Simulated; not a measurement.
**PN (SMILES N#P): SVWN5/aug-cc-pVTZ**

Aim: the electronic atomisation energy of PN at SVWN5/aug-cc-pVTZ, from 3 runs. 

The calculation is run with an electronic-structure code.

41 further runs of the same task are left out: 41 set aside as unsound or not needed.

## (1) The molecule

PN has 2 atoms, charge 0, and is taken as a singlet. As SMILES, `N#P`. Geometry: the measured bond length.

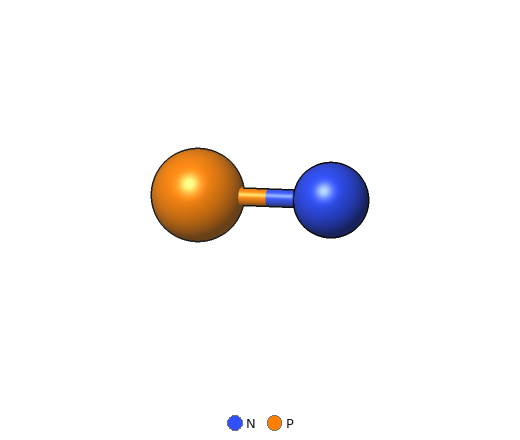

Viewed from a chosen angle; nitrogen blue, phosphorus orange.

## (2) A single-point energy at SVWN5/aug-cc-pVTZ

Input file job.yaml:

```yaml
crystal:
  periodic: [false, false, false]
  atoms:
    - symbol: "N"
      position_ang: [0.000000, 0.000000, 0.000000]
    - symbol: P
      position_ang: [0.000000, 0.000000, 1.490866]
basis:
  gaussian: {orbitals: aug-cc-pVTZ}
hamiltonian: {xc: {name: SVWN5}}
accuracy: high
output: {orbitals: {seedname: orbitals}}
```

Started as:

```sh
$ dft run job.yaml --threads 1 --pin off --max-ram 3480MiB --events-out events.jsonl --progress --plain --runs-dir runs
```

The log of the run:

```text
Warning: RAYON_NUM_THREADS=1 ignored (pool sized by the plan → 1); use --threads N
Functional definition: SVWN5
  name "SVWN5"
  exchange = slater_x
  correlation = vwn5_c
1255 factors; integrals over basis functions are off by at most 3.9e-9 eV
mean field evaluation 1: about -10716.0398 eV, gradient 8.7e1 eV
mean field evaluation 2: about -10556.9153 eV, gradient 1.8e2 eV
mean field evaluation 4: about -10732.0656 eV, gradient 1.1e1 eV
mean field evaluation 8: about -10732.4082 eV, gradient 2.8e-1 eV
mean field evaluation 16: about -10732.4083 eV, gradient 8.1e-5 eV
mean field -10732.40828505 eV, -394.4087297879 hartree, gradient 3.4e-8 eV, S^2 0.000000; 0 other end points of the search recorded, 0 dependent functions left out
reference -10732.40828798 eV, -394.4087298958 hartree; 11, 11 occupied and 85, 85 virtual orbitals, 1255 factors
Total energy: -10732.40828798 eV, -394.4087298958 hartree
```

It took 1.7 s on 1 thread of Arm Neoverse V2, shared host; peak memory 0.16 GiB.

## (3) The N atom at the same level

Input file molecule.yaml:

```yaml
crystal:
  periodic: [false, false, false]
  atoms:
    - {symbol: N, position_ang: [0.000000, 0.000000, 0.000000]}
basis:
  gaussian: {orbitals: aug-cc-pVTZ}
hamiltonian: {xc: {name: SVWN5}}
magnetization: {spin_polarized: true, initial_magnetization: 3}
accuracy: high
```

Run the same way, it converges to -54.13257 Eh (log not shown).

## (4) The P atom, same level

Input file run.yaml:

```yaml
crystal:
  periodic: [false, false, false]
  atoms:
    - {symbol: P, position_ang: [0.000000, 0.000000, 0.000000]}
basis:
  gaussian:
    orbitals: aug-cc-pVTZ
magnetization:
  spin_polarized: true
  initial_magnetization: 3
accuracy: high
hamiltonian:
  xc: {name: SVWN5}
```

Run the same way, it converges to -339.99507 Eh (log not shown).

## (5) What came out

At SVWN5/aug-cc-pVTZ:

| quantity | value |
| --- | --- |
| molecule: total energy | -394.40873 Eh |
| molecule: HOMO energy | -7.87 eV |
| molecule: LUMO energy | -3.53 eV |
| molecule: HOMO–LUMO gap | 4.34 eV |
| N atom: total energy | -54.13257 Eh |
| N atom: ⟨S²⟩ | 3.753 |
| P atom: total energy | -339.99507 Eh |
| P atom: ⟨S²⟩ | 3.751 |
| electronic atomisation energy | 7.649 eV |

What this shows: Taking the molecule apart into free atoms costs 7.65 eV (176 kcal/mol), before zero-point energy and without spin-orbit coupling.
